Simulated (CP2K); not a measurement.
# GeSiH6 (SMILES [SiH3][GeH3]) at BLYP-D3(BJ)/DZVP-MOLOPT-SR-GTH (core potential)

What is the energy change on altering one bond length of GeSiH6 at BLYP-D3(BJ)/DZVP-MOLOPT-SR-GTH (core potential)? 

The results are computed with CP2K 2026.2.

2 further runs of the same task are left out: 2 set aside as unsound or not needed. Runs told in other sessions of the task aren't counted.

## Step 1: The structure to begin with

The species is GeSiH6 (8 atoms), meant as a singlet with charge 0. SMILES: `[SiH3][GeH3]`. The coordinates come from a PBE0-D4/def2-TZVP relaxation.

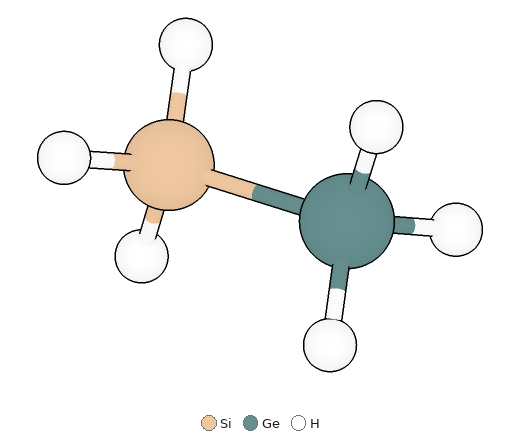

Viewed from a chosen angle; silicon light orange, germanium teal, hydrogen white.

## Step 2: The energy at BLYP-D3(BJ)/DZVP-MOLOPT-SR-GTH (core potential)

Contents of molecule.inp:

```
&GLOBAL
  PROJECT_NAME molecule
  RUN_TYPE ENERGY
  PRINT_LEVEL MEDIUM
&END GLOBAL

&FORCE_EVAL
  METHOD QUICKSTEP
  &DFT
    BASIS_SET_FILE_NAME BASIS_MOLOPT
    POTENTIAL_FILE_NAME GTH_POTENTIALS
    &QS
      METHOD GPW
      EPS_DEFAULT 1.0E-10
    &END QS
    &MGRID
      CUTOFF 400
      REL_CUTOFF 50
      NGRIDS 4
    &END MGRID
    &POISSON
      PERIODIC NONE
      POISSON_SOLVER MULTIPOLE
    &END POISSON
    &SCF
      SCF_GUESS ATOMIC
      EPS_SCF 1.0E-06
      MAX_SCF 80
      ADDED_MOS 10
      &DIAGONALIZATION
        ALGORITHM STANDARD
      &END DIAGONALIZATION
      &MIXING
        METHOD BROYDEN_MIXING
        ALPHA 0.3
        NBUFFER 8
      &END MIXING
    &END SCF
    &XC
      &XC_FUNCTIONAL BLYP
      &END XC_FUNCTIONAL
      &VDW_POTENTIAL
        POTENTIAL_TYPE PAIR_POTENTIAL
        &PAIR_POTENTIAL
          TYPE DFTD3(BJ)
          PARAMETER_FILE_NAME dftd3.dat
          REFERENCE_FUNCTIONAL BLYP
          R_CUTOFF 15
        &END PAIR_POTENTIAL
      &END VDW_POTENTIAL
    &END XC
    &PRINT
      &MOMENTS
        PERIODIC F
        REFERENCE COM
        MAX_MOMENT 1
      &END MOMENTS
      &MO ON
        ENERGIES T
        OCCUPATION_NUMBERS T
        NDIGITS 6
        &EACH
          QS_SCF 0
        &END EACH
        ADD_LAST NUMERIC
      &END MO
      &HIRSHFELD OFF
      &END HIRSHFELD
    &END PRINT
  &END DFT
  &SUBSYS
    &CELL
      ABC 10.8 10.1 11
      PERIODIC NONE
    &END CELL
    &COORD
      Si    -0.516700     0.386500    -1.010200
      Ge     0.529700    -0.393800     0.977400
      H     -1.894900     0.857200    -0.710900
      H     -0.590800    -0.708400    -2.013300
      H      0.260800     1.514500    -1.587400
      H      0.619100     0.733600     2.019400
      H      1.954300    -0.890500     0.679100
      H     -0.269300    -1.556200     1.590100
    &END COORD
    &TOPOLOGY
      &CENTER_COORDINATES
      &END CENTER_COORDINATES
    &END TOPOLOGY
    &KIND Si
      BASIS_SET DZVP-MOLOPT-SR-GTH-q4
      POTENTIAL GTH-BLYP-q4
    &END KIND
    &KIND Ge
      BASIS_SET DZVP-MOLOPT-SR-GTH-q4
      POTENTIAL GTH-BLYP-q4
    &END KIND
    &KIND H
      BASIS_SET DZVP-MOLOPT-SR-GTH-q1
      POTENTIAL GTH-BLYP-q1
    &END KIND
  &END SUBSYS
&END FORCE_EVAL
```

The run is started by

```console
$ OMP_NUM_THREADS=1 cp2k.psmp -i molecule.inp > molecule.out 2>&1
```

The program printed:

```text
CP2K| version string:                                       CP2K version 2026.2
[...]
 GLOBAL| Method name                                                        CP2K
[...]
 GLOBAL| Run type                                                         ENERGY
[...]
 DFT| Spin restricted Kohn-Sham (RKS) calculation                            RKS
 DFT| Multiplicity                                                             1
[...]
 DFT| Charge                                                                   0
[...]
 FUNCTIONAL| BECKE88:
 FUNCTIONAL| LYP:
[...]
 QS| Method:                                                                 GPW
[...]
 QS| Density cutoff [a.u.]:                                                200.0
[...]
 QS| Relative density cutoff [a.u.]:                                        25.0
[...]
                             - Atoms:                                          8
[...]
                             - Spherical basis functions:                     56
[...]
 Number of electrons:                                                         14
[...]
     1 NoMix/Diag. 0.30E+00    1.1     1.12011025       -10.4535845143 -1.05E+01
[...]
    16 Broy./Diag. 0.30E+00    1.6     0.00000040       -11.3039474438 -1.91E-06
  *** SCF run converged in    16 steps ***
[...]
  Overlap energy of the core charge distribution:               0.00000188296316
  Self energy of the core charge distribution:                -27.07920038206487
  Core Hamiltonian energy:                                      7.15207854098841
  Hartree energy:                                              13.03531432952382
  Exchange-correlation energy:                                 -4.40102006922888
  Dispersion energy:                                           -0.01112174597740
  Total energy:                                               -11.30394744379575
[...]
                     Mulliken Population Analysis
 #  Atom  Element  Kind  Atomic population                           Net charge
       1     Si       1          4.218130                             -0.218130
       2     Ge       2          4.058884                             -0.058884
       3     H        3          0.961092                              0.038908
       4     H        3          0.961201                              0.038799
       5     H        3          0.961171                              0.038829
       6     H        3          0.946571                              0.053429
       7     H        3          0.946448                              0.053552
       8     H        3          0.946503                              0.053497
 # Total charge                             14.000000                  0.000000
[...]
  Dipole moment [Debye]
    X=  0.9861302E-01 Y= -0.7414395E-01 Z=  0.1872909E+00  Total=      0.2242760
 ENERGY| Total FORCE_EVAL ( QS ) energy [hartree]            -11.303947443795753
[...]
```

Wall time 26 s (1 thread of Arm Neoverse V2, shared host); peak memory 1.6 GiB.

## Step 3: The distorted shape, same level

Contents of run.inp:

```
&force_eval
    method Quickstep
    &dft
        basis_set_file_name BASIS_MOLOPT
        potential_file_name GTH_POTENTIALS
        charge 0
        multiplicity 1
        &qs
            method GPW
            eps_default 1.0E-10
        &end qs
        &mgrid
            cutoff 400
            rel_cutoff 50
            ngrids 4
        &end mgrid
        &poisson
            periodic NONE
            poisson_solver MULTIPOLE
        &end poisson
        &scf
            scf_guess ATOMIC
            eps_scf 1.0E-06
            max_scf 100
            added_mos 10
            &diagonalization
                algorithm STANDARD
            &end diagonalization
            &mixing
                method BROYDEN_MIXING
                alpha 0.3
                nbuffer 8
            &end mixing
        &end scf
        &xc
            &xc_functional BLYP
            &end xc_functional
            &vdw_potential
                potential_type PAIR_POTENTIAL
                &pair_potential
                    type DFTD3(BJ)
                    parameter_file_name dftd3.dat
                    reference_functional BLYP
                    r_cutoff 15
                &end pair_potential
            &end vdw_potential
        &end xc
        &print
            &moments
                periodic F
                reference COM
                max_moment 1
            &end moments
            &mo ON
                energies T
                occupation_numbers T
                ndigits 6
                &each
                    qs_scf 0
                &end each
                add_last NUMERIC
            &end mo
            &hirshfeld OFF
            &end hirshfeld
        &end print
    &end dft
    &subsys
        &cell
            abc [angstrom] 10.8 10.6 11
            periodic NONE
        &end cell
        &coord
            SCALED T
            Si   0.44940741   0.51182675   0.40788636
            Ge   0.54629630   0.43821354   0.58857727
            H    0.32179630   0.55623241   0.43509545
            H    0.44254630   0.40853429   0.31669545
            H    0.55739176   0.67144684   0.32917855
            H    0.55457407   0.54457203   0.68330455
            H    0.67820370   0.39135505   0.56145909
            H    0.47231481   0.32855316   0.64427727
        &end coord
        &kind Si
            basis_set DZVP-MOLOPT-SR-GTH-q4
            potential GTH-BLYP-q4
        &end kind
        &kind Ge
            basis_set DZVP-MOLOPT-SR-GTH-q4
            potential GTH-BLYP-q4
        &end kind
        &kind H
            basis_set DZVP-MOLOPT-SR-GTH-q1
            potential GTH-BLYP-q1
        &end kind
    &end subsys
&end force_eval

&global
    project run
    run_type ENERGY
    print_level MEDIUM
&end global
```

The run is started by

```console
$ OMP_NUM_THREADS=1 cp2k.psmp -i run.inp -o run.out
```

The program printed:

```text
CP2K| version string:                                       CP2K version 2026.2
[...]
 GLOBAL| Method name                                                        CP2K
[...]
 GLOBAL| Run type                                                         ENERGY
[...]
 DFT| Spin restricted Kohn-Sham (RKS) calculation                            RKS
 DFT| Multiplicity                                                             1
[...]
 DFT| Charge                                                                   0
[...]
 FUNCTIONAL| BECKE88:
 FUNCTIONAL| LYP:
[...]
 QS| Method:                                                                 GPW
[...]
 QS| Density cutoff [a.u.]:                                                200.0
[...]
 QS| Relative density cutoff [a.u.]:                                        25.0
[...]
                             - Atoms:                                          8
[...]
                             - Spherical basis functions:                     56
[...]
 Number of electrons:                                                         14
[...]
     1 NoMix/Diag. 0.30E+00    1.1     0.98952016       -10.3989377497 -1.04E+01
[...]
    17 Broy./Diag. 0.30E+00    1.5     0.00000038       -11.2272670828  3.22E-06
  *** SCF run converged in    17 steps ***
[...]
  Overlap energy of the core charge distribution:               0.00000187419991
  Self energy of the core charge distribution:                -27.07920038206487
  Core Hamiltonian energy:                                      6.99681102989834
  Hartree energy:                                              13.17652666008146
  Exchange-correlation energy:                                 -4.30880073363998
  Dispersion energy:                                           -0.01260553130856
  Total energy:                                               -11.22726708283370
[...]
                     Mulliken Population Analysis
 #  Atom  Element  Kind  Atomic population                           Net charge
       1     Si       1          4.378008                             -0.378008
       2     Ge       2          4.028445                             -0.028445
       3     H        3          0.949266                              0.050734
       4     H        3          0.949422                              0.050578
       5     H        3          0.858236                              0.141764
       6     H        3          0.945650                              0.054350
       7     H        3          0.945641                              0.054359
       8     H        3          0.945332                              0.054668
 # Total charge                             14.000000                  0.000000
[...]
  Dipole moment [Debye]
    X=  0.1128564E+00 Y= -0.2391959E+00 Z=  0.4045582E+00  Total=      0.4833411
 ENERGY| Total FORCE_EVAL ( QS ) energy [hartree]            -11.227267082833702
[...]
```

It took 27 s on 1 thread of Arm Neoverse V2, shared host; peak memory 1.7 GiB.

## Step 4: Outcome

At BLYP-D3(BJ)/DZVP-MOLOPT-SR-GTH (core potential):

| quantity | value |
| --- | --- |
| first shape: total energy | -11.30395 Eh |
| first shape: dipole moment | 0.22 D |
| first shape: HOMO energy | -6.80 eV |
| first shape: LUMO energy | 0.28 eV |
| first shape: HOMO–LUMO gap | 7.08 eV |
| first shape: dispersion energy | -29.20 kJ/mol |
| distorted shape: total energy | -11.22727 Eh |
| distorted shape: dipole moment | 0.48 D |
| distorted shape: HOMO energy | -6.30 eV |
| distorted shape: LUMO energy | -1.43 eV |
| distorted shape: HOMO–LUMO gap | 4.87 eV |
| distorted shape: dispersion energy | -33.10 kJ/mol |
| energy change with the Si1–H5 bond stretched from 1.487 to 2.230 Å | 2.087 eV |

**Reading.** With the Si1–H5 bond stretched from 1.487 to 2.230 Å the energy rises by 2.09 eV (201 kJ/mol). The first shape isn't relaxed at this level, so the change isn't measured from a minimum.
